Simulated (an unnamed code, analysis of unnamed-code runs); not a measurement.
**V_As in monolayer As: energy, spin and levels**

We look for the structure, spin, formation energy and gap states of neutral V_As in monolayer As. Model: a cell of 18 host atoms with 1 As taken out.

Calculated with the unnamed code; plane-wave PAW DFT, PBEsol; supercells relaxed in a periodic cell with vacuum, the primitive cell and the final single points with the Coulomb interaction cut along the normal.

The database entry behind the starting cell differs from later determinations by our own check (old inner coordinate), so it need not match the best structure at ambient conditions.

**1. Starting point**

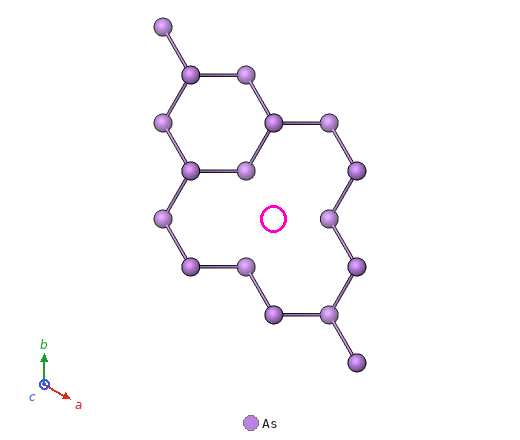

The cell as given, from above (arsenic purple). A ring marks the centre wherever it is empty.

The cell holds 17 atoms: 17 As. Its edges and angles: a = 10.633 Å, b = 10.633 Å, c = 30.000 Å, α = 90.0°, β = 90.0°, γ = 120.0°. It derives from As (As monolayer (from R-3m)), repeated 3×3×1. Vacuum lies along c. Nearest the centre at fractional (0.444, 0.556, 0.523): As9 at 2.47 Å, As10 at 2.47 Å, As16 at 2.47 Å, As2 at 3.54 Å, As15 at 3.54 Å, As4 at 3.54 Å, As8 at 3.54 Å, As17 at 3.54 Å.

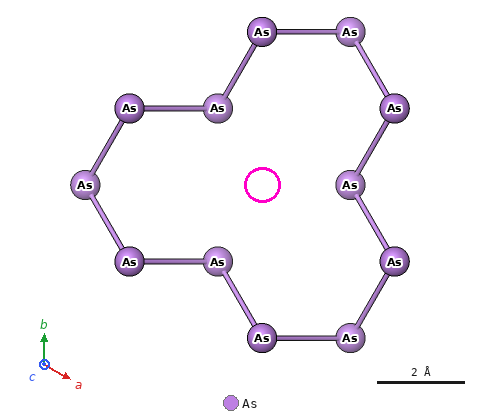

The atoms within 5 Å of the centre. A ring marks the centre wherever it is empty.

Structure file:

```xyz
17
Lattice="10.6332 0.0000 0.0000 -5.3166 9.2086 0.0000 0.0000 0.0000 30.0000" Properties=species:S:1:pos:R:3
As    0.0000    0.0000   14.3054
As    0.0000    2.0464   15.6946
As   -1.7722    3.0695   14.3054
As   -1.7722    5.1159   15.6946
As   -3.5444    6.1391   14.3054
As   -3.5444    8.1854   15.6946
As    3.5444    0.0000   14.3054
As    3.5444    2.0464   15.6946
As    1.7722    3.0695   14.3054
As    0.0000    6.1391   14.3054
As    0.0000    8.1854   15.6946
As    7.0888    0.0000   14.3054
As    7.0888    2.0464   15.6946
As    5.3166    3.0695   14.3054
As    5.3166    5.1159   15.6946
As    3.5444    6.1391   14.3054
As    3.5444    8.1854   15.6946
```

The cell's shortest repeat is 10.6 Å.

**2. The perfect sheet**

One layer is cut from the bulk crystal and relaxed, atoms and in-plane cell, with the Coulomb interaction cut along the normal so that the layer doesn't feel its images.

cell/input.yaml reads:

```yaml
crystal:
  lattice:
    - [3.761594, 0.0, 0.0]
    - [-1.880797, 3.257636, 0.0]
    - [0.0, 0.0, 25.251006]
  atoms:
    - { symbol: As, position: [0.0, 0.0, 0.4752286] }
    - { symbol: As, position: [0.3333333, 0.6666667, 0.5247714] }
  periodic: [true, true, false]
basis:
  ecutwfc: 420
  xc_grid: 2
hamiltonian:
  xc: pbesol
kpoints:
  mp_grid: { grid: [10, 10, 1] }
scf:
  occupations: { method: fermi_dirac, width: 0.02 }
  max_iter: 100
relax:
  f_tol: 0.005
  max_steps: 60
  cell: {}
output:
  forces: true
checkpoint:
  write: "../cell.run"
  compress: false
  write_wavefunctions: false
  write_every: 100000
```

The run is started by

```console
$ dft run input.yaml --threads 4 --pin off --max-ram 9420MiB --backend cpu --events-out ev --progress --plain --runs-dir out
```

Numbers of over 12 decimals in the logs are rounded to 6 here.

The program printed:

```text
[... repeated set-up lines and file paths are left out, and long positions are rounded to six places ...]
Warning: crystal.periodic: the lattice vector that does not repeat stood 0.000° off the slab's normal, 25.251 Å along it as the deck builds it. [...]
crystal.periodic: the lattice vector that does not repeat stood 0.000° off the slab's normal, 25.251 Å along it as the deck builds it. [...]
Engine: dft, aarch64-unknown-linux-gnu
Pseudopotentials: kind: paw
Pseudopotential: As, paw, valence charge 15, recommended cutoff 420 eV (normal), As.paw
Functional definition: PBEsol
  exchange = pbesol_x
  correlation = pbesol_c
Crystal: 2 atoms, lattice volume = 322.302 Å³
Basis set: ecut = 420 eV, 6315 PW (Γ), exchange–correlation on 54×54×360 points (8 copies of the dense FFT grid, shifted against one another)
Bands: 19, of which v1, the nominal top of the filled ones, is band 15 counted from 1 (14 counted from 0)
Symmetry: 12 space group operations
Space group: P-3m1 (ITA 164), of the structure as read, at distance tolerance 6.9e-5 Å
k-points: 14 of 100
Non-local potential: As, projectors of the file, l = 0: 2, l = 1: 2, l = 2: 3, l = 3: 1
PAW form: soft (Blöchl's): semilocal exchange-correlation on the pseudo side does not see the compensation charge
PAW frozen core: As, regenerated for the run's functional, and the local potential with it (the file was generated under x = pbe(κ = 0.804, μ = 0.219515), c = pbe(β = 0.066725))
PAW one-centre angular grid: As, 590 points (default); XC on 64 Gauss nodes
Initial density: superposition of atomic densities (neutral atoms: chi_scale 0, normalization atom), corrected by the library's trained network
Initial wavefunctions: pseudopotential atomic-orbital guess
Functional: x = pbesol(κ = 0.804, μ = 0.123457), c = pbesol(β = 0.046)
SCF iter   1: F=—  HF=-9625.664667 eV  |F-HF|=—  |Δ(HF+E_count)|=         —  Δρ=8.43e-4  dr2=4.26e-3  ethr=1.77e-3  ⟨swp⟩=10.8  Hψ=1750  notcnv=0
preconditioner: auto → none  [insulator: Δε(μ)=0.683 eV  Ē_g=9.350 eV  σ=0.020 eV  W_gap=1.00  n_scr=14 (ndim 8)  ℏωp=6.5 eV  f_vac=0.800  D(μ)=0.00/eV (n_scr^D=0)  ε∞_Penn≈1.5]
SCF iter   2: F=—  HF=-9625.662125 eV  |F-HF|=—  |Δ(HF+E_count)|=   2.54e-3  Δρ=4.56e-4  dr2=5.96e-4  ethr=1.42e-5  ⟨swp⟩=3.4  Hψ=768  notcnv=0
SCF iter   3: F=—  HF=-9625.662290 eV  |F-HF|=—  |Δ(HF+E_count)|=   1.65e-4  Δρ=1.67e-4  dr2=6.93e-5  ethr=1.99e-6  ⟨swp⟩=2.8  Hψ=407  notcnv=0
SCF iter   4: F=—  HF=-9625.662366 eV  |F-HF|=—  |Δ(HF+E_count)|=   7.62e-5  Δρ=2.76e-5  dr2=1.92e-6  ethr=2.31e-7  ⟨swp⟩=3.0  Hψ=464  notcnv=0
iter 5 did not close the SCF: its close was put off for the readings that it lacked (scf_convergence_deferred on its scf_iter line)
[...]
relax step   2: F+E_penalty+E_count = -9625.67542765 eV  Δ(F+E_penalty+E_count) = -1.306e-2 eV  max|allowed force component| = 1.955e0 eV/Å  Δτ_max = 0.1478 Å  P = -1.718 N/m  Ω = 291.618 Å³  energy of the carried Pulay correction = +6.557e-4 eV  fix = [c, alpha, beta]  reactions: c -0.000 N/m  (7 SCF iters, dr2 threshold 2.00e-7 eV, accepted)
[...]
relax step   5: F+E_penalty+E_count = -9625.84900639 eV  Δ(F+E_penalty+E_count) = -1.274e-3 eV  max|allowed force component| = 6.388e-3 eV/Å  Δτ_max = 0.0003 Å  P = -0.006 N/m  Ω = 286.160 Å³  energy of the carried Pulay correction = +7.793e-4 eV  fix = [c, alpha, beta]  reactions: c -0.000 N/m  (4 SCF iters, dr2 threshold 2.00e-7 eV, accepted)
[...]
relax step   7: F+E_penalty+E_count = -9625.84838042 eV  Δ(F+E_penalty+E_count) = +6.276e-4 eV  max|allowed force component| = 8.832e-4 eV/Å  Δτ_max = 0.0000 Å  P = -0.004 N/m  Ω = 286.157 Å³  fix = [c, alpha, beta]  reactions: c -0.000 N/m  stress off target by 3.70e-3 N/m on what of the cell is left free  SCF on the basis re-selected at this cell (its energy is not comparable with the rows above)  (6 SCF iters)
basis re-selected at this cell: Δ(F+E_penalty+E_count) = +6.276e-4 eV, ΔP = -0.003 N/m vs the last step (what re-selecting the basis moved, of the pressure what is left beyond the Pulay correction that the steps carried, after the strain that the cell walked [...]
SCF converged after 6 iterations
Free energy (F): -9625.848380 eV
Harris-Foulkes:  -9625.848380 eV  (|F-HF|=3.09e-11)
Internal energy: -9625.848380 eV  (E = F + TS)
E sigma→0 (E₀):  -9625.848380 eV
Fermi energy:    -4.573066 eV
--- Per-component energies (eV) ---
  E_band       = -916.799940
  E_kinetic    = 204.948902
  E_local      = -45445.632547  (includes V_loc(G=0)·N_el)
  E_nonlocal   = -1336.801300
  E_hartree    = 22677.044156
  E_xc         = -156.717585
  E_vxc        = -157.426643  (∫ρ·V_xc dr)
  E_paw        = -3584.837640  (= ΣΔE_a)
  E_vpaw       = 464.023306  (= ΣTr[D̂ρ^β])
  E_aug_tail   = 0.000014  (compensation charges beyond the density's cutoff)
  E_ewald      = 18014.214762
  E_core_change = 1.932857  (= ΣΔE_core)
  E_smearing   = -0.000000  (= −TS)
  E_closure    = 0.000000  (closes the sum)
  Σ components = -9625.848380   (vs F -9625.848380, Δ=0.00e0)
--- Forces (eV/Å), atoms counted from 1 ---
  atom   1  As    -0.00000000    -0.00000000    -0.00088321
  atom   2  As    -0.00000000     0.00000000     0.00088321
  max |Σ_I F_I| component: 1.73e-18 eV/Å
--- 2D stress c σ (N/m, compression-positive) ---
       -0.003699       0.000000      -0.000000
        0.000000      -0.003699      -0.000000
       -0.000000      -0.000000      -0.000000
  P = ½ c Tr σ = -0.0037 N/m
--- Relaxed structure (6 steps of the walk, 6 accepted, 1 SCFs on fresh bases) ---
  F+E_penalty+E_count = -9625.84838042 eV   max|allowed force component| = 8.832e-4 eV/Å   (the final SCF, on the basis selected at the relaxed cell)
  cell:  # Å, volume = 286.1574 Å³
    - [3.544400, 0, 0]
    - [-1.772200, 3.069540, 0]
    - [0, 0, 26.302011]
  atoms:
    - { symbol: As, position: [-4.3671413055984915e-17, -5.551115453998028e-17, 0.453614] }
    - { symbol: As, position: [0.333333, 0.666667, 0.506427] }
```

It took 7.4 s on 4 threads of Arm Neoverse V1, shared host; peak memory 0.58 GiB; 27 s of CPU time.

The in-plane vectors went from 3.762 and 3.762 Å, as in the bulk, to 3.544 and 3.544 Å; the layer is 1.39 Å thick between its outer atoms.

**3. Does the sheet stay flat and symmetric?**

The defect-free supercell is relaxed from atoms displaced by 0.08 Å at random. A buckling or a charge-density wave of the sheet itself would otherwise be counted to the defect.

pristine.relax/input.yaml reads:

```yaml
crystal:
  lattice:
    - [10.6331985105, 0.0, 0.0]
    - [-5.3165992553, 9.2086200336, 0.0]
    - [0.0, 0.0, 13.0]
  atoms:
    - { symbol: As, position: [0.0, 0.0, 0.4465726991] }
    - { symbol: As, position: [0.1111111111, 0.2222222222, 0.5534273009] }
    - { symbol: As, position: [0.0, 0.3333333333, 0.4465726991] }
    - { symbol: As, position: [0.1111111111, 0.5555555556, 0.5534273009] }
[... 8 atom lines left out ...]
    - { symbol: As, position: [0.6666666667, 0.0, 0.4465726991] }
    - { symbol: As, position: [0.7777777778, 0.2222222222, 0.5534273009] }
    - { symbol: As, position: [0.6666666667, 0.3333333333, 0.4465726991] }
    - { symbol: As, position: [0.7777777778, 0.5555555556, 0.5534273009] }
    - { symbol: As, position: [0.6666666667, 0.6666666667, 0.4465726991] }
    - { symbol: As, position: [0.7777777778, 0.8888888889, 0.5534273009] }
basis:
  ecutwfc: 420
  xc_grid: 2
hamiltonian:
  xc: pbesol
kpoints:
  mp_grid: { grid: [2, 2, 1] }
scf:
  occupations: { method: fermi_dirac, width: 0.01 }
  max_iter: 100
output:
  forces: true
relax:
  f_tol: 0.015
  max_steps: 100
  random_displacement: { amplitude: 0.08, seed: 863 }
```

The program printed:

```text
[...]
Crystal: 18 atoms, lattice volume = 1272.922 Å³
Basis set: ecut = 420 eV, 24853 PW (Γ), exchange–correlation on 144×144×180 points (8 copies of the dense FFT grid, shifted against one another)
Bands: 162, of which v1, the nominal top of the filled ones, is band 135 counted from 1 (134 counted from 0)
Symmetry: 1 space group operations
k-points: 4
[...]
SCF iter   1: F=—  HF=-86631.915264 eV  |F-HF|=—  |Δ(HF+E_count)|=         —  Δρ=1.46e-3  dr2=3.26e-2  ethr=1.77e-3  ⟨swp⟩=6.0  Hψ=2385  notcnv=0  defer=5
[...]
SCF iter   6: F=-86631.911776 eV  HF=-86631.911773 eV  |F-HF|=2.75e-6  |Δ(HF+E_count)|=   1.51e-5  Δρ=1.69e-5  dr2=5.09e-6  ethr=2.08e-9  ⟨swp⟩=3.8  Hψ=2438  notcnv=0
SCF 1 converged in 6 iterations: F = -86631.911776 eV  dr2 = 5.09e-6
[...]
atom  16  As     0.00007288    -0.00015534     0.00024626
  atom  17  As    -0.00049685     0.00013394     0.00043013
  atom  18  As    -0.00040437     0.00006846     0.00004767
  max |Σ_I F_I| component: 2.48e-6 eV/Å
--- Relaxed structure (5 steps of the walk, 5 accepted, 0 SCFs on fresh bases) ---
  F+E_penalty+E_count = -86632.39818492 eV   max|allowed force component| = 1.068e-3 eV/Å
  atoms:
    - { symbol: As, position: [0.001508, 0.001348, 0.444999] }
    - { symbol: As, position: [0.112604, 0.223544, 0.551677] }
    - { symbol: As, position: [0.001448, 0.334643, 0.445063] }
    - { symbol: As, position: [0.112644, 0.556942, 0.551635] }
    - { symbol: As, position: [0.001491, 0.667989, 0.444970] }
    - { symbol: As, position: [0.112619, 0.890208, 0.551621] }
    - { symbol: As, position: [0.334849, 0.001317, 0.444978] }
    - { symbol: As, position: [0.445892, 0.223505, 0.551658] }
[...]
- { symbol: As, position: [0.668160, 0.334606, 0.445059] }
    - { symbol: As, position: [0.779281, 0.556898, 0.551634] }
    - { symbol: As, position: [0.668186, 0.667986, 0.444950] }
    - { symbol: As, position: [0.779294, 0.890163, 0.551652] }
[key lines of the parts left out:]
SCF converged after 5 iterations
Free energy (F): -86632.398185 eV
Fermi energy:    0.016518 eV
```

It took 43 s on 4 threads; peak memory 3.5 GiB.

At a 2×2×1 Γ-centred mesh the symmetric supercell lies within 14 meV an atom of the primitive cell's dense mesh.

It returns to the energy of the symmetric cell, so the symmetric sheet is kept as the host.

**4. Band edges against the vacuum level**

With the interaction cut along the normal, the potential far from the sheet is the zero of energy, so band edges and defect states of different cells share one scale, as long as a cell has no dipole along the normal.

host/input.yaml reads:

```yaml
crystal:
  lattice:
    - [3.5443995035, 0.0, 0.0]
    - [-1.7721997518, 3.0695400112, 0.0]
    - [0.0, 0.0, 30.0]
  atoms:
    - { symbol: As, position: [0.0, 0.0, 0.4768481696] }
    - { symbol: As, position: [0.3333333333, 0.6666666667, 0.5231518304] }
  periodic: [true, true, false]
basis:
  ecutwfc: 420
  xc_grid: 2
hamiltonian:
  xc: pbesol
kpoints:
  mp_grid: { grid: [6, 6, 1] }
  band_path: { path: [VBM, CBM], npoints: 1 }
scf:
  occupations: { method: fixed }
  max_iter: 100
output:
  forces: true
  eigenvalues: true
  write_potential: true
  volumetric_format: npy
```

The program printed:

```text
[...]
Crystal: 2 atoms, lattice volume = 326.390 Å³
Basis set: ecut = 420 eV, 6311 PW (Γ), exchange–correlation on 48×48×432 points (8 copies of the dense FFT grid, shifted against one another)
Bands: 19, of which v1, the nominal top of the filled ones, is band 15 counted from 1 (14 counted from 0)
Symmetry: 12 space group operations
[...]
k-points: 7 of 36
[...]
SCF iter   1: F=—  HF=-9625.823123 eV  |F-HF|=—  |Δ(HF+E_count)|=         —  Δρ=9.64e-4  dr2=3.50e-3  ethr=1.77e-3  ⟨swp⟩=6.1  Hψ=628  notcnv=0  defer=10
[...]
SCF iter   6: F=-9625.821923 eV  HF=-9625.821923 eV  |F-HF|=4.31e-9  |Δ(HF+E_count)|=   6.04e-9  Δρ=6.34e-7  dr2=1.17e-9  ethr=3.30e-10  ⟨swp⟩=22.0  Hψ=1517  notcnv=0
SCF 1 converged in 6 iterations: F = -9625.821923 eV  dr2 = 1.17e-9
[...]
NSCF: frozen V_eff on 7 k-points
[...]
WARN: The output density's exchange-correlation potential varies sharply where the density is thin. Do not read a vacuum level from v_tot or v_xc, or from such a field of the output density. [...]
SCF converged after 6 iterations
Free energy (F): -9625.821923 eV
[...]
Internal energy: -9625.821923 eV  (E = F + TS)
E sigma→0 (E₀):  -9625.821923 eV
Fermi energy:    -5.283982 eV
[...]
--- Forces (eV/Å), atoms counted from 1 ---
  atom   1  As     0.00000000    -0.00000000     0.03586013
  atom   2  As    -0.00000000     0.00000000    -0.03586013
  max |Σ_I F_I| component: 1.39e-17 eV/Å
--- Band table (eV; the first three rows and the last of 7) ---
[...]
[... further k-points left out ...]
```

Wall time 2.7 s (4 threads); peak memory 0.51 GiB.

The column dr2 measures how far the density is from self-consistency, as an energy; F and HF (Harris–Foulkes) agree once it is small.

The band edges were searched for over the zone, on the density of this mesh. The valence top lies 5.28 eV and the conduction bottom 3.81 eV below the vacuum level: a gap of 1.47 eV.

(Continued in part 2 of 2.)

[Logs are printed without paths, hosts, clocks, repeated set-up lines and the standing remarks that a program may print on its own settings, such as how far it seeks lower states.]

[Hosts, paths, dates, database ids (printed as entryN), source tags and the programs' standing remarks are cut or masked in the printed files.]

[Maps of the electrostatic potential energy from the unnamed code leave out the sawtooth potential of an applied field or a dipole correction, so their vacuum need not be flat.]
